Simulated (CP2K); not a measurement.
**CsCl (SMILES [Cl][Cs]) at PBE0/TZV2P-MOLOPT-PBE0-GTH (core potential)**

What is the vertical singlet–triplet gap of CsCl at PBE0/TZV2P-MOLOPT-PBE0-GTH (core potential)? 

The calculation is run with CP2K 2026.2.

1 further run of the same task is left out (set aside as unsound or not needed).

## Step 1: The molecule

CsCl has 2 atoms, charge 0, and is taken as a singlet. SMILES: `[Cl][Cs]`. The bond length is the measured one.

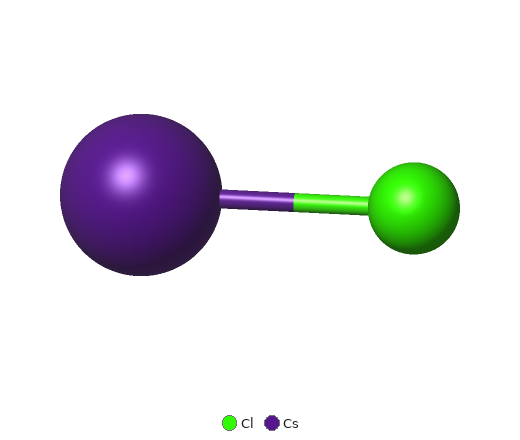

The structure, seen from a chosen angle (chlorine green, caesium purple).

## Step 2: A single-point energy at PBE0/TZV2P-MOLOPT-PBE0-GTH (core potential)

File molecule.xyz:

```xyz
2

Cl     0.000000     0.000000     0.000000
Cs     0.000000     0.000000     2.906272
```

File calc.inp:

```
&GLOBAL
  PROJECT_NAME calc
  RUN_TYPE ENERGY
  PRINT_LEVEL MEDIUM
&END GLOBAL

&FORCE_EVAL
  METHOD QUICKSTEP
  &DFT
    BASIS_SET_FILE_NAME BASIS_MOLOPT_UZH
    BASIS_SET_FILE_NAME BASIS_ADMM_UZH
    POTENTIAL_FILE_NAME POTENTIAL_UZH
    &QS
      METHOD GPW
      EPS_DEFAULT 1.0E-10
    &END QS
    &MGRID
      CUTOFF 400
      REL_CUTOFF 50
      NGRIDS 4
    &END MGRID
    ! isolated system
    &POISSON
      PERIODIC NONE
      POISSON_SOLVER MULTIPOLE
    &END POISSON
    &SCF
      SCF_GUESS ATOMIC
      EPS_SCF 1.0E-06
      MAX_SCF 40
      &OT
        MINIMIZER DIIS
        PRECONDITIONER FULL_ALL
      &END OT
      &OUTER_SCF
        EPS_SCF 1.0E-06
        MAX_SCF 10
      &END OUTER_SCF
    &END SCF
    &XC
      &XC_FUNCTIONAL
        &PBE
          SCALE_X 0.75
          SCALE_C 1.0
        &END PBE
      &END XC_FUNCTIONAL
      &HF
        FRACTION 0.25
        &SCREENING
          EPS_SCHWARZ 1.0E-09
        &END SCREENING
        &MEMORY
          MAX_MEMORY 1050
        &END MEMORY
      &END HF
    &END XC
    &AUXILIARY_DENSITY_MATRIX_METHOD
      ADMM_TYPE ADMMS
      EXCH_CORRECTION_FUNC PBEX
    &END AUXILIARY_DENSITY_MATRIX_METHOD
    ! extra output
    &PRINT
      &MOMENTS
        PERIODIC F
        REFERENCE COM
        MAX_MOMENT 1
      &END MOMENTS
      &MO_CUBES
        NLUMO 1
        NHOMO -1
        WRITE_CUBE F
      &END MO_CUBES
      &HIRSHFELD OFF
      &END HIRSHFELD
    &END PRINT
  &END DFT
  &SUBSYS
    &CELL
      ABC 9.4 9.4 12.3
      PERIODIC NONE
    &END CELL
    &TOPOLOGY
      COORD_FILE_NAME molecule.xyz
      COORD_FILE_FORMAT XYZ
      &CENTER_COORDINATES
      &END CENTER_COORDINATES
    &END TOPOLOGY
    &KIND Cl
      BASIS_SET ORB TZV2P-MOLOPT-PBE0-GTH-q7
      BASIS_SET AUX_FIT admm-tzp-q7
      POTENTIAL GTH-PBE0-q7
    &END KIND
    &KIND Cs
      BASIS_SET ORB TZV2P-MOLOPT-PBE0-GTH-q9
      BASIS_SET AUX_FIT admm-tzp-q9
      POTENTIAL GTH-PBE0-q9
    &END KIND
  &END SUBSYS
&END FORCE_EVAL
```

The run is started by

```
$ OMP_NUM_THREADS=1 cp2k.psmp -i calc.inp -o calc.out
```

The log of the run:

```text
CP2K| version string:                                       CP2K version 2026.2
[...]
 GLOBAL| Method name                                                        CP2K
[...]
 GLOBAL| Run type                                                         ENERGY
[...]
 DFT| Spin restricted Kohn-Sham (RKS) calculation                            RKS
 DFT| Multiplicity                                                             1
[...]
 DFT| Charge                                                                   0
[...]
 FUNCTIONAL| PBE:
 QS| Method:                                                                 GPW
[...]
 QS| Density cutoff [a.u.]:                                                200.0
[...]
 QS| Relative density cutoff [a.u.]:                                        25.0
[...]
                             - Atoms:                                          2
[...]
                             - Spherical basis functions:                     52
[...]
 Number of electrons:                                                         16
[...]
     1 OT DIIS     0.15E+00    3.3     0.20450371       -34.5091586757 -3.45E+01
[...]
    13 OT DIIS     0.15E+00    2.8     0.00000048       -35.2527248678 -1.44E-10
  *** SCF run converged in    13 steps ***
[...]
  Overlap energy of the core charge distribution:               0.00000000000001
  Self energy of the core charge distribution:                -75.78466754121241
  Core Hamiltonian energy:                                     15.98029735855113
  Hartree energy:                                              30.72594682857249
  Exchange-correlation energy:                                 -4.76294150389358
  Hartree-Fock Exchange energy:                                -1.41136000981628
  Total energy:                                               -35.25272486779863
[...]
                     Mulliken Population Analysis
 #  Atom  Element  Kind  Atomic population                           Net charge
       1     Cl       1          7.742289                             -0.742289
       2     Cs       2          8.257711                              0.742289
 # Total charge                             16.000000                  0.000000
[...]
  Dipole moment [Debye]
    X=  0.7652816E-06 Y= -0.7884845E-06 Z=  0.1012138E+02  Total=     10.1213830
[...]
 HOMO - LUMO gap [eV] :    5.024003
 ENERGY| Total FORCE_EVAL ( QS ) energy [hartree]            -35.252724867798634
[...]
```

It took 40 s on 1 thread of Arm Neoverse V1, shared host; peak memory 1 GiB.

## Step 3: The triplet at the same level

File molecule.inp:

```
&FORCE_EVAL
  METHOD QS
  &DFT
    BASIS_SET_FILE_NAME BASIS_MOLOPT_UZH
    BASIS_SET_FILE_NAME BASIS_ADMM_UZH
    POTENTIAL_FILE_NAME POTENTIAL_UZH
    CHARGE 0
    MULTIPLICITY 3
    LSD T
    &QS
      METHOD GPW
      EPS_DEFAULT 1.0E-10
    &END QS
    &MGRID
      CUTOFF 400
      REL_CUTOFF 50
      NGRIDS 4
    &END MGRID
    &POISSON
      PERIODIC NONE
      POISSON_SOLVER MULTIPOLE
    &END POISSON
    &SCF
      SCF_GUESS ATOMIC
      EPS_SCF 1.0E-06
      MAX_SCF 30
      &OT ON
        MINIMIZER DIIS
        PRECONDITIONER FULL_ALL
      &END OT
      &OUTER_SCF
        EPS_SCF 1.0E-06
        MAX_SCF 5
      &END OUTER_SCF
    &END SCF
    &XC
      &XC_FUNCTIONAL
        &PBE
          SCALE_X 0.75
          SCALE_C 1.0
        &END PBE
      &END XC_FUNCTIONAL
      &HF
        FRACTION 0.25
        &SCREENING
          EPS_SCHWARZ 1.0E-09
          SCREEN_ON_INITIAL_P F
        &END SCREENING
        &INTERACTION_POTENTIAL
          POTENTIAL_TYPE COULOMB
        &END INTERACTION_POTENTIAL
        &MEMORY
          MAX_MEMORY 1050
        &END MEMORY
      &END HF
    &END XC
    &AUXILIARY_DENSITY_MATRIX_METHOD
      ADMM_TYPE ADMMS
      EXCH_CORRECTION_FUNC PBEX
    &END AUXILIARY_DENSITY_MATRIX_METHOD
    &PRINT
      &MOMENTS
        PERIODIC F
        REFERENCE COM
        MAX_MOMENT 1
      &END MOMENTS
      &MO_CUBES
        NLUMO 5
        NHOMO -1
        WRITE_CUBE F
      &END MO_CUBES
      &HIRSHFELD OFF
      &END HIRSHFELD
    &END PRINT
  &END DFT
  &SUBSYS
    &CELL
      ABC [angstrom] 9.4 9.4 12.3
      PERIODIC NONE
    &END CELL
    &COORD
      Cl     0.000000     0.000000     0.000000
      Cs     0.000000     0.000000     2.906272
    &END COORD
    &TOPOLOGY
      &CENTER_COORDINATES
      &END CENTER_COORDINATES
    &END TOPOLOGY
    &KIND Cl
      BASIS_SET ORB TZV2P-MOLOPT-PBE0-GTH-q7
      BASIS_SET AUX_FIT admm-tzp-q7
      POTENTIAL GTH-PBE0-q7
    &END KIND
    &KIND Cs
      BASIS_SET ORB TZV2P-MOLOPT-PBE0-GTH-q9
      BASIS_SET AUX_FIT admm-tzp-q9
      POTENTIAL GTH-PBE0-q9
    &END KIND
  &END SUBSYS
&END FORCE_EVAL

&GLOBAL
  PROJECT_NAME molecule
  RUN_TYPE ENERGY
  PRINT_LEVEL MEDIUM
&END GLOBAL
```

The run is started by

```
$ OMP_NUM_THREADS=1 cp2k.psmp -i molecule.inp > molecule.out 2>&1
```

The log of the run:

```text
CP2K| version string:                                       CP2K version 2026.2
[...]
 GLOBAL| Method name                                                        CP2K
[...]
 GLOBAL| Run type                                                         ENERGY
[...]
 DFT| Spin unrestricted (spin-polarized) Kohn-Sham calculation               UKS
 DFT| Multiplicity                                                             3
[...]
 DFT| Charge                                                                   0
[...]
 FUNCTIONAL| PBE:
 QS| Method:                                                                 GPW
[...]
 QS| Density cutoff [a.u.]:                                                200.0
[...]
 QS| Relative density cutoff [a.u.]:                                        25.0
[...]
                             - Atoms:                                          2
[...]
                             - Spherical basis functions:                     52
[...]
 Number of electrons:                                                          9
[...]
     1 OT DIIS     0.15E+00    7.9     0.07013083       -34.4518782773 -3.45E+01
[...]
    20 OT SD       0.15E+00    8.1     0.00000079       -35.0746293160 -1.60E-10
  *** SCF run converged in    20 steps ***
[...]
  Overlap energy of the core charge distribution:               0.00000000000001
  Self energy of the core charge distribution:                -75.78466754121241
  Core Hamiltonian energy:                                     15.88074678626564
  Hartree energy:                                              30.83396212986534
  Exchange-correlation energy:                                 -4.62627698607628
  Hartree-Fock Exchange energy:                                -1.37839370486044
  Total energy:                                               -35.07462931601813
[...]
                     Mulliken Population Analysis
 #  Atom  Element  Kind  Atomic population (alpha,beta) Net charge  Spin moment
       1     Cl       1         3.966542     3.034892    -0.001434     0.931649
       2     Cs       2         5.033458     3.965108     0.001434     1.068351
 # Total charge and spin        9.000000     7.000000    -0.000000     2.000000
[...]
  Dipole moment [Debye]
    X= -0.2334879E-03 Y=  0.1476937E-03 Z= -0.1352785E+01  Total=      1.3527846
[...]
 WARNING : did not converge in ot_eigensolver
 number of iterations          299  exceeded maximum
 current gradient / target gradient   5.6336010771838639E-005  /    1.0000000000000001E-005
[...]
 HOMO - LUMO gap [eV] :    3.342779
 ENERGY| Total FORCE_EVAL ( QS ) energy [hartree]            -35.074629316018125
[...]
```

Run time: 6.9 min. Hardware: 1 thread of Arm Neoverse V1, shared host; peak memory 1.4 GiB.

## Step 4: Results

Level: PBE0/TZV2P-MOLOPT-PBE0-GTH (core potential).

```
                                        quantity         value
                           singlet: total energy  -35.25272 Eh
                          singlet: dipole moment       10.12 D
                            singlet: HOMO energy      -5.92 eV
                            singlet: LUMO energy      -0.90 eV
                          singlet: HOMO–LUMO gap       5.02 eV
                           triplet: total energy  -35.07463 Eh
                          triplet: dipole moment        1.35 D
     triplet: HOMO energy (highest over α and β)      -2.19 eV
                                   triplet: ⟨S²⟩         2.005
vertical energy of the triplet above the singlet      4.846 eV
```

At this shape the triplet lies 4.85 eV (112 kcal/mol) above the singlet.
